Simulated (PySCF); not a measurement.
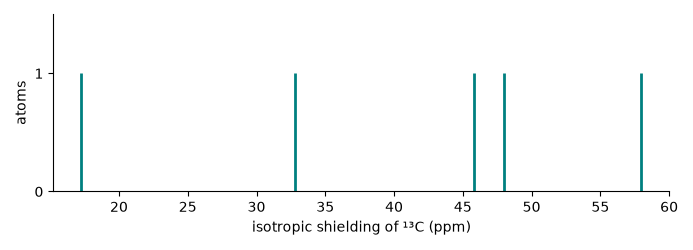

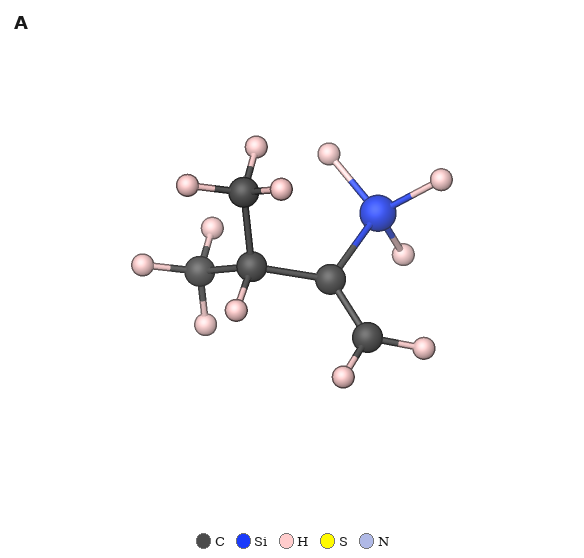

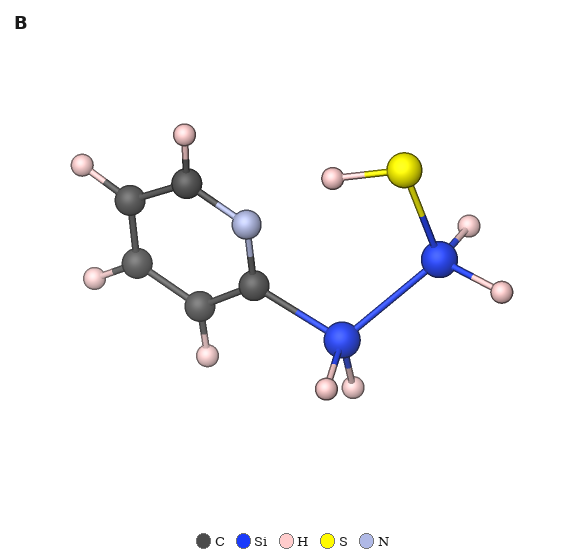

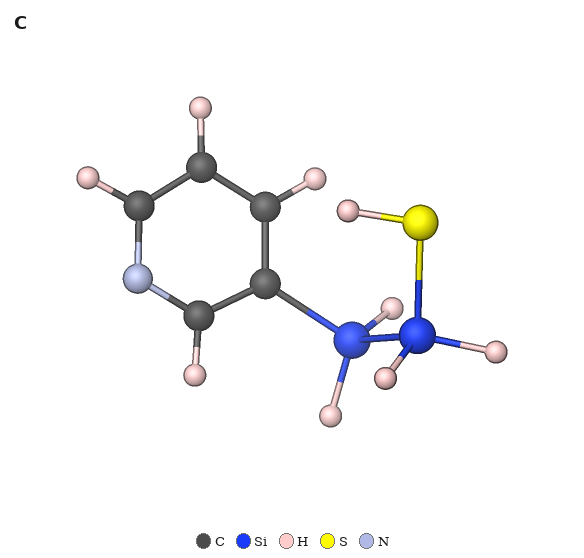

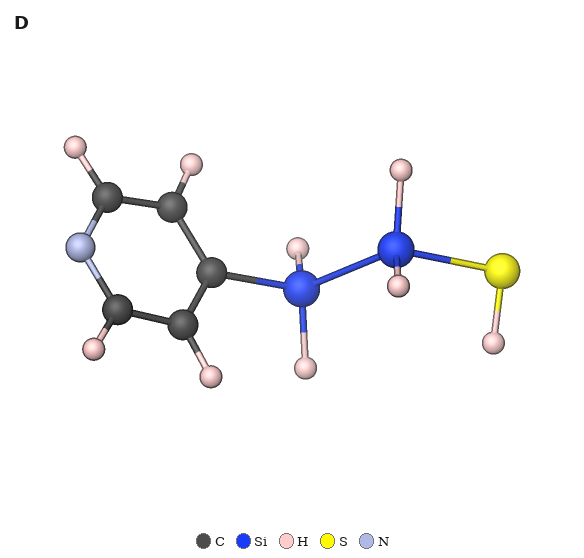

The sticks are computed shieldings of one of the molecules, for one fixed geometry (GFN2-xTB) with near-equal lines merged to their mean. Low shielding means a high chemical shift. Method: GIAO PBE0/pcSseg-1 NMR shielding, non-relativistic, gas phase (PySCF 2.14.0).

**Which molecule gives this pattern?**

B, `S[SiH2][SiH2]c1ccccn1`. Its 5 C atoms give lines at 17.3, 32.8, 45.8, 48.0, 58.0 ppm.

The geometry is semi-empirical. Around Si such bond lengths and angles can be off by a tenth of an ångström or more and by several degrees, and values that hang on the shape move with them.

Time and hardware: 4 timed runs behind this (PBE0/pcSseg-1 NMR shielding; inputs of 18 atoms) took 54 s to 1.7 min of wall time each, on one thread of Arm Neoverse N1. The hosts were shared with other jobs.
